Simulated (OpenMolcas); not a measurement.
# B2PH5 (SMILES BPB) at CPF/6-31+G(d) (spherical functions)

Aim: the energy change on altering one bond length of B2PH5 at CPF/6-31+G* (spherical functions), from 2 runs. 

The results are computed with OpenMolcas 26.06.

2 further runs of the same task are left out: 1 that didn't finish, 1 set aside as unsound or not needed.

### Step 1. The molecule

B2PH5 has 8 atoms, charge 0, and is taken as a singlet. SMILES: `BPB`. The coordinates come from a GFN2-xTB relaxation.

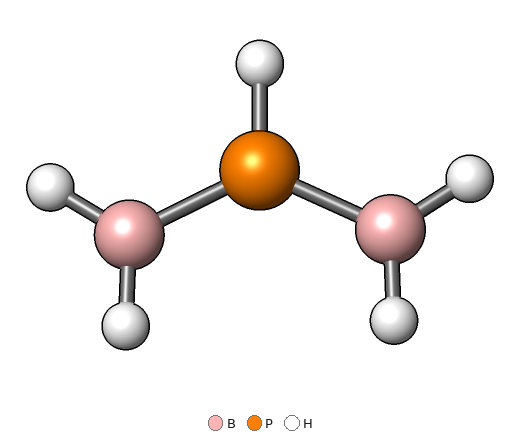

The structure, seen from a chosen angle (boron pink, phosphorus orange, hydrogen white).

### Step 2. A single-point energy at CPF/6-31+G(d) (spherical functions)

File input.xyz:

```xyz
8

B     -1.222880     0.755110    -0.773190
P     -0.053230     0.244130     0.489240
B      1.289880    -0.938350     0.346080
H     -2.093210     1.493130    -0.523530
H     -1.084030     0.331020    -1.855290
H     -0.275110     0.748970     1.749410
H      1.940270    -1.226150     1.273170
H      1.498310    -1.407840    -0.705890
```

File run.input:

```
&gateway
 baslib=$CurrDir
 coord=input.xyz
 basis=6-31pGs
 group=NoSym

&seward

&scf
 prorbitals=0

&motra
 frozen=7

&guga
 electrons=16
 spin=1
 inactive=8
 active=0
 ciall=1

&cpf
 cpf
```

The basis set 6-31+G* is read from a file made from the Basis Set Exchange's data (not shown).

Started as:

```console
$ export MOLCAS_MEM=1860
$ pymolcas run.input > run.log
```

The program printed, cut to the lines that bear on the results:

```text
--- Start Module: gateway ---
[...]
--- Stop Module: gateway /rc=_RC_ALL_IS_WELL_ ---
[...]
      Basis functions           68
[...]
       Convergence after  11 Iterations
[...]
::    Total SCF energy                               -392.9645480355
[...]
      Total spin, S                                     0.0000000000
[...]
      *** WARNING: Default frozen orbitals is overwritten by user input.
      *** Default values:   7
[...]
--- Start Module: guga ---
[...]
--- Stop Module: guga /rc=_RC_ALL_IS_WELL_ ---
--- Start Module: cpf ---
[...]
      Active orbitals                            0       0
[...]
      Spin quantum number                      0.0
[...]
     FINAL CPF ENERGY         -393.26893065
     FINAL CORRELATION ENERGY   -0.30438262  REFERENCE ENERGY    -392.96454804
[...]
      Total electronic charge=   30.000000
      Total            charge=    0.000000
[...]
      Dipole Moment (debye):
      Origin of the operator (angstrom)=   -0.0159    0.0945    0.1790
                   X= -1.2358E-01               Y=  3.0190E-01               Z=  7.3291E-01           Total=  8.0223E-01
      Quadrupole Moment (debye*angstrom):
[...]
--- Stop Module: cpf /rc=_RC_ALL_IS_WELL_ ---
[...]
```

It took 7.2 s on 1 thread of Intel Xeon Platinum 8375C at 2.90GHz (Ice Lake), shared host; peak memory 0.41 GiB.

### Step 3. The distorted shape

File input.xyz:

```xyz
8

B     -1.202034     0.708154    -0.878402
P     -0.032384     0.197174     0.384028
B      1.310726    -0.985306     0.240868
H     -2.072364     1.446174    -0.628742
H     -1.063184     0.284064    -1.960502
H     -0.254264     0.702014     1.644198
H      1.961116    -1.273106     1.167958
H      1.498310    -1.407840    -0.705890
```

File run.inp:

```
&GATEWAY
BasLib = $CurrDir
Coord = input.xyz
Basis = 6-31pGs
Group = NoSym
&SEWARD
&SCF
PrOrbitals = 0
&MOTRA
Frozen = 7
&GUGA
Electrons = 16
Spin = 1
Inactive = 8
Active = 0
CIAll = 1
&CPF
CPF
```

The basis set 6-31+G* is read from a file made from the Basis Set Exchange's data (not shown).

Started as:

```console
$ export MOLCAS_MEM=1860
$ pymolcas run.inp > run.log
```

The program printed, cut to the lines that bear on the results:

```text
--- Start Module: gateway ---
[...]
--- Stop Module: gateway /rc=_RC_ALL_IS_WELL_ ---
[...]
      Basis functions           68
[...]
       Convergence after  11 Iterations
[...]
::    Total SCF energy                               -392.9540199330
[...]
      Total spin, S                                     0.0000000000
[...]
      *** WARNING: Default frozen orbitals is overwritten by user input.
      *** Default values:   7
[...]
--- Start Module: guga ---
[...]
--- Stop Module: guga /rc=_RC_ALL_IS_WELL_ ---
--- Start Module: cpf ---
[...]
      Active orbitals                            0       0
[...]
      Spin quantum number                      0.0
[...]
     FINAL CPF ENERGY         -393.25749699
     FINAL CORRELATION ENERGY   -0.30347706  REFERENCE ENERGY    -392.95401993
[...]
      Total electronic charge=   30.000000
      Total            charge=    0.000000
[...]
      Dipole Moment (debye):
      Origin of the operator (angstrom)=    0.0045    0.0483    0.0756
                   X= -6.6603E-02               Y=  2.3082E-01               Z=  6.4827E-01           Total=  6.9135E-01
      Quadrupole Moment (debye*angstrom):
[...]
--- Stop Module: cpf /rc=_RC_ALL_IS_WELL_ ---
[...]
```

It took 7.2 s on 1 thread of Intel Xeon Platinum 8375C at 2.90GHz (Ice Lake), shared host; peak memory 0.41 GiB.

### Step 4. Outcome

Level: CPF/6-31+G* (spherical functions), 7 core orbitals frozen.

```
                                                         quantity          value
                                        first shape: total energy  -393.26893 Eh
                  first shape: dipole moment (mean-field density)         0.48 D
                 first shape: HOMO energy (Hartree–Fock orbitals)       -9.47 eV
                 first shape: LUMO energy (Hartree–Fock orbitals)        0.88 eV
               first shape: HOMO–LUMO gap (Hartree–Fock orbitals)       10.35 eV
         first shape: correlation energy (7 core orbitals frozen)     -304.4 mEh
                                    distorted shape: total energy  -393.25750 Eh
              distorted shape: dipole moment (mean-field density)         0.34 D
             distorted shape: HOMO energy (Hartree–Fock orbitals)       -9.44 eV
             distorted shape: LUMO energy (Hartree–Fock orbitals)        0.90 eV
           distorted shape: HOMO–LUMO gap (Hartree–Fock orbitals)       10.34 eV
     distorted shape: correlation energy (7 core orbitals frozen)     -303.5 mEh
energy change with the B3–H8 bond shortened from 1.171 to 1.054 Å       0.311 eV
```

With the B3–H8 bond shortened from 1.171 to 1.054 Å the energy rises by 0.31 eV (30.0 kJ/mol). The first shape isn't relaxed at this level, so the change isn't measured from a minimum.
